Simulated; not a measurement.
## MgBr$_{3}$: single-point calculation

MgBr$_{3}$ (Pm-3m, 4 atoms in the cell), computed with DFT, PBE, plane waves, PAW, no spin polarisation.

The structure was made by swapping elements on the sites of another compound; it need not be a known phase. Figures and captions count atoms from 1; the log counts them from 0 in places.

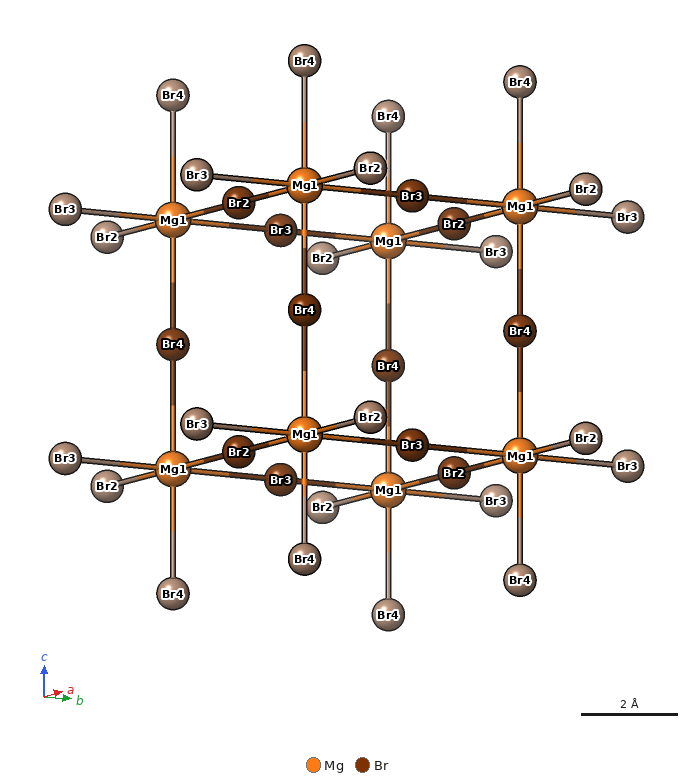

*The structure (ball-and-stick view of the cell of the calculation, seen at an oblique angle; neighbours outside the cell are drawn fainter; atoms are numbered from 1 in the order of the input).*

Near neighbours in the crystal (not all of them lie inside the picture): Mg has 6 Br at 2.64 Å; Br has 2 Mg at 2.64 Å.

Summary:

| quantity | value |
| --- | --- |
| outcome | converged |
| space group (tolerance 0.01 Å) | Pm-3m (221) |
| electrons treated | 31 |
| free energy | −10276.6891 eV |
| Fermi energy | 0.017 eV |
| gap on the k-point mesh | none (metallic) |
| pressure | 0.04 GPa |
| largest force (length of the vector) | under 0.001 eV/Å |
| hardware | 1 thread of Arm Neoverse V2, 24 GiB of memory available, shared host |
| wall time | 9.1 s |
| peak memory | 0.46 GiB |

Notes:

Settings chosen away from the usual ones: scf.n_extra_bands set to 16. The cell holds an odd number of electrons but the run has no spin polarisation, so it comes out as a metal.

The input:
```yaml
crystal:
  lattice:
    - [5.2840291639, 0.0, 0.0]
    - [0.0, 5.2840291639, 0.0]
    - [0.0, 0.0, 5.2840291639]
  atoms:
    - { symbol: Mg, position: [0.0, 0.0, 0.0] }
    - { symbol: Br, position: [0.5, 0.0, 0.0] }
    - { symbol: Br, position: [0.0, 0.5, 0.0] }
    - { symbol: Br, position: [0.0, 0.0, 0.5] }
basis:
  ecutwfc: 420
kpoints:
  mp_grid: { grid: [10, 10, 10] }
hamiltonian:
  xc: pbe
scf:
  occupations: { method: gaussian, width: 0.1 }
  n_extra_bands: 16
output:
  forces: true
  eigenvalues: true
  stress: true
```

Command:
```bash
dft run input.yaml --threads 1 --pin off --max-ram 2560MiB --backend cpu --events-out ev --progress --plain --runs-dir out
```

The program's output:
```
scf.n_extra_bands = 16 over 16 filled bands (N_el = 31.0): the run solves 32 bands
Engine: dft, aarch64-unknown-linux-gnu
Pseudopotentials: kind: paw
Pseudopotential: Mg, paw, valence charge 10, recommended cutoff 420 eV (normal), Mg.paw
Pseudopotential: Br, paw, valence charge 7, recommended cutoff 420 eV (normal), Br.paw
Functional definition: PBE
  parameter kappa = 0.804
  parameter beta = 0.06672455060314922
  exchange = pbe_x(kappa = kappa, mu = beta*pi^2/3)
  correlation = pbe_c(beta = beta)
Crystal: 4 atoms, lattice volume = 147.535 Å³
Basis set: ecut = 420 eV, 2897 PW (Γ), exchange–correlation on 72×72×72 points (8 copies of the dense FFT grid, shifted against one another)
Bands: 32, of which v1, the nominal top of the filled ones, is band 16 counted from 1 (15 counted from 0)
Symmetry: 48 space group operations
Space group: Pm-3m (ITA 221), of the structure as read, at distance tolerance 5.3e-5 Å
k-points: 56 of 1000
Non-local potential: Mg, projectors of the file, l = 0: 3, l = 1: 2, l = 2: 1
Non-local potential: Br, projectors of the file, l = 0: 2, l = 1: 2, l = 2: 2
PAW form: soft (Blöchl's): semilocal exchange-correlation on the pseudo side does not see the compensation charge
PAW one-centre angular grid: Mg, 110 points (default); XC on 64 Gauss nodes
PAW one-centre angular grid: Br, 110 points (default); XC on 64 Gauss nodes
Initial density: superposition of atomic densities (neutral atoms: chi_scale 0, normalization atom), corrected by the library's trained network
Initial wavefunctions: pseudopotential atomic-orbital guess
Functional: x = pbe(κ = 0.804, μ = 0.2195149727645171), c = pbe(β = 0.06672455060314922)
SCF iter   1: F=—  HF=-10276.688427 eV  |F-HF|=—  |Δ(HF+E_count)|=         —  Δρ=1.54e-3  dr2=4.83e-3  ethr=1.77e-3  ⟨swp⟩=7.7  Hψ=9500  notcnv=0  defer=212
preconditioner: auto → LDOS  [metal: Δε(μ)=0.005 eV  Ē_g=14.484 eV  σ=0.100 eV  W_gap=0.03  n_scr=26 (ndim 8)  ℏωp=14.7 eV  f_vac=0.210  D(μ)=5.01/eV (n_scr^D=32)  β→1.0]
SCF iter   2: F=—  HF=-10276.688644 eV  |F-HF|=—  |Δ(HF+E_count)|=   2.16e-4  Δρ=2.73e-4  dr2=1.34e-4  ethr=1.56e-5  ⟨swp⟩=2.0  Hψ=3186  notcnv=0  defer=418
SCF iter   3: F=—  HF=-10276.688684 eV  |F-HF|=—  |Δ(HF+E_count)|=   3.98e-5  Δρ=1.04e-4  dr2=1.86e-5  ethr=4.33e-7  ⟨swp⟩=2.0  Hψ=2081  notcnv=0  defer=418
SCF iter   4: F=—  HF=-10276.689070 eV  |F-HF|=—  |Δ(HF+E_count)|=   3.86e-4  Δρ=2.89e-5  dr2=1.20e-6  ethr=5.99e-8  ⟨swp⟩=2.1  Hψ=2048  notcnv=0  defer=418
iter 5 did not close the SCF: its close was put off for the readings that it lacked (scf_convergence_deferred on its scf_iter line)
SCF iter   5: F=-10276.689070 eV  HF=-10276.689070 eV  |F-HF|=1.55e-8  |Δ(HF+E_count)|=   6.83e-8  Δρ=5.38e-6  dr2=4.27e-8  ethr=3.89e-9  ⟨swp⟩=2.6  Hψ=2011  notcnv=0  defer=418
SCF iter   6: F=-10276.689070 eV  HF=-10276.689070 eV  |F-HF|=1.75e-10  |Δ(HF+E_count)|=   2.26e-8  Δρ=9.28e-7  dr2=1.75e-9  ethr=1.38e-10  ⟨swp⟩=10.9  Hψ=10314  notcnv=0
SCF 1 converged in 6 iterations: F = -10276.689070 eV  dr2 = 1.75e-9
  greatest PAW one-centre occupation: 1.000 electrons in one spin orbital (limit 2), on the Mg atom at site 0 (counted from 0), in its partial waves of l = 0
SCF converged after 6 iterations
Free energy (F): -10276.689070 eV
Harris-Foulkes:  -10276.689070 eV  (|F-HF|=1.75e-10)
Internal energy: -10276.663799 eV  (E = F + TS)
E sigma→0 (E₀):  -10276.676434 eV
Entropy (-TS):   -0.025271 eV (-6.318 meV/atom)
Fermi energy:    0.016691 eV
--- Per-component energies (eV) ---
  E_band       = -501.428611
  E_kinetic    = 474.533458
  E_local      = -3048.560003  (includes V_loc(G=0)·N_el)
  E_nonlocal   = 305.760937
  E_hartree    = 1088.067015
  E_xc         = -820.330772
  E_vxc        = -345.181847  (∫ρ·V_xc dr)
  E_paw        = -7032.979112  (= ΣΔE_a)
  E_vpaw       = -64.116558  (= ΣTr[D̂ρ^β])
  E_aug_tail   = 0.000000  (compensation charges beyond the density's cutoff)
  E_ewald      = -1243.155322
  E_smearing   = -0.025271  (= −TS)
  E_closure    = 0.000000  (closes the sum)
  Σ components = -10276.689070   (vs F -10276.689070, Δ=0.00e0)
--- Forces (eV/Å), atoms counted from 1 ---
  atom   1  Mg    -0.00000000     0.00000000     0.00000000
  atom   2  Br     0.00000000    -0.00000000     0.00000000
  atom   3  Br     0.00000000     0.00000000     0.00000000
  atom   4  Br     0.00000000     0.00000000     0.00000000
  max |Σ_I F_I| component: 1.33e-30 eV/Å
--- Stress (GPa, compression-positive) ---
        0.042767      -0.000000       0.000000
       -0.000000       0.042767       0.000000
       -0.000000       0.000000       0.042767
  P = ⅓ Tr σ = 0.0428 GPa (0.428 kbar)
--- Band table (eV; the first three rows and the last of 56) ---
  k-point 0: bands = ["-74.7346", "-41.4889", "-41.4889", "-41.4889", "-13.6877", "-12.9527", "-12.9527", "-2.8252", "-2.8252", "-2.8252", "-0.4791", "-0.4791", "-0.4791", "-0.2227", "-0.2227", "-0.2227", "3.1014", "5.9224", "7.8431", "7.8431", "7.8431", "8.6867", "8.6867", "12.5041", "12.5041", "12.5041", "13.3200", "13.3200", "13.3200", "13.4374", "13.4374", "13.4947"]
  k-point 1: bands = ["-74.7346", "-41.4889", "-41.4889", "-41.4889", "-13.6728", "-12.9687", "-12.9523", "-2.8105", "-2.8050", "-2.8050", "-0.5018", "-0.5018", "-0.4945", "-0.3395", "-0.2459", "-0.2459", "3.2829", "6.0242", "7.8669", "7.9611", "7.9611", "8.6893", "8.8096", "12.0201", "12.2080", "12.2080", "12.5215", "13.0561", "13.2847", "13.2847", "13.4475", "13.8471"]
  k-point 2: bands = ["-74.7346", "-41.4889", "-41.4889", "-41.4889", "-13.6299", "-13.0142", "-12.9511", "-2.7664", "-2.7492", "-2.7492", "-0.6188", "-0.5824", "-0.5824", "-0.5342", "-0.2866", "-0.2866", "3.7564", "6.3124", "7.9324", "8.2937", "8.2937", "8.6690", "9.1640", "10.8404", "11.7400", "11.7400", "12.1004", "12.5420", "13.1319", "13.1319", "13.4742", "14.5010"]
  k-point 55: bands = ["-74.7346", "-41.4889", "-41.4889", "-41.4889", "-13.1746", "-13.1746", "-13.1746", "-4.5832", "-1.9026", "-1.9026", "-1.9026", "-0.9491", "-0.9491", "0.2772", "0.2772", "0.2772", "6.3941", "6.3941", "6.3941", "6.8447", "10.0487", "11.2957", "11.2957", "11.2957", "11.4555", "11.4556", "11.4556", "11.4825", "11.4825", "11.4825", "14.4459", "14.4459"]
```

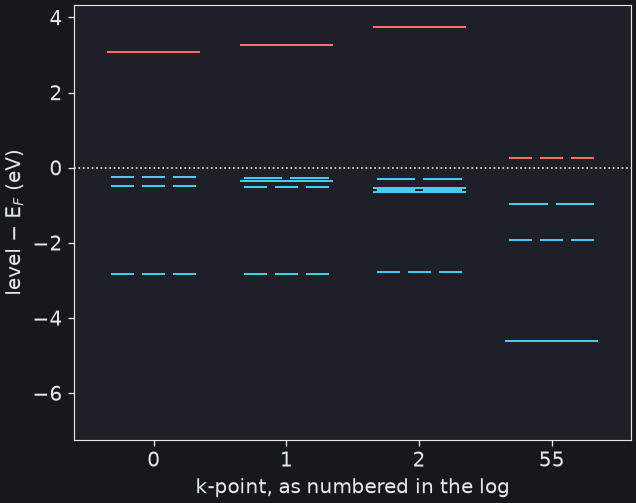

*Kohn–Sham levels near the Fermi level (dotted) at the few k-points that the log prints; levels within 0.02 eV of each other stand side by side.*

The system is metallic on the full mesh.
